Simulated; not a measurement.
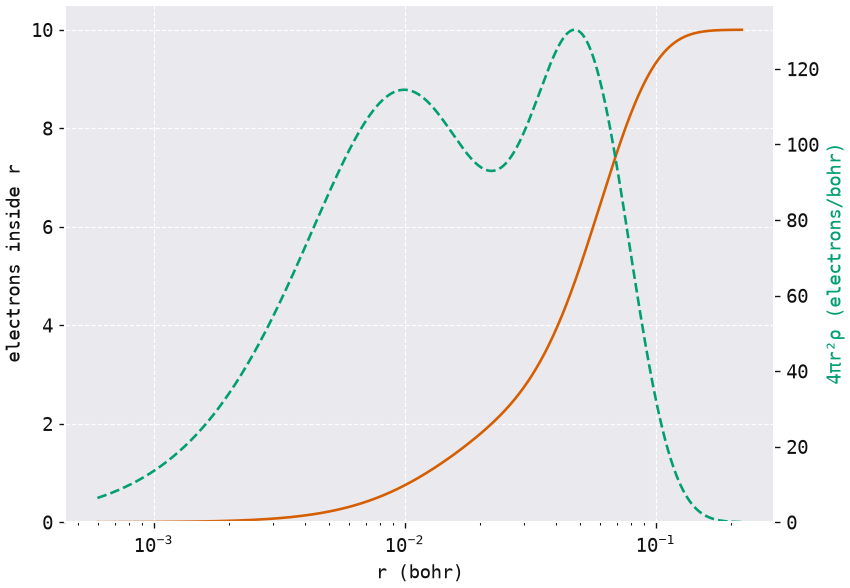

The Po⁷⁴⁺ ion; electrons: [Ne]. Theory: scalar-relativistic Kohn-Sham, exchange-only LDA, spin-polarised, spherical densities, point nucleus (computed with the in-house radial solver).

```
Z 84
configuration [Ne]
relativity scalar-relativistic
functional lda,
spin polarised
nucleus point
c 137.035999084
```

The plot shows the number of electrons inside radius r (solid) and the radial density 4πr²ρ (dashed).

Question: Describe it and give its main numbers.

Answer: The count levels off at 10 electrons. Half of them lie within 0.0486 bohr, 90 % within 0.0919 bohr and 99 % within 0.137 bohr. The radial density has a minimum at 0.0222 bohr, where the count stands at 2.0; this parts the shells that the density resolves.

Run time: the run behind this needed 0.08 s on one thread (processor not recorded).
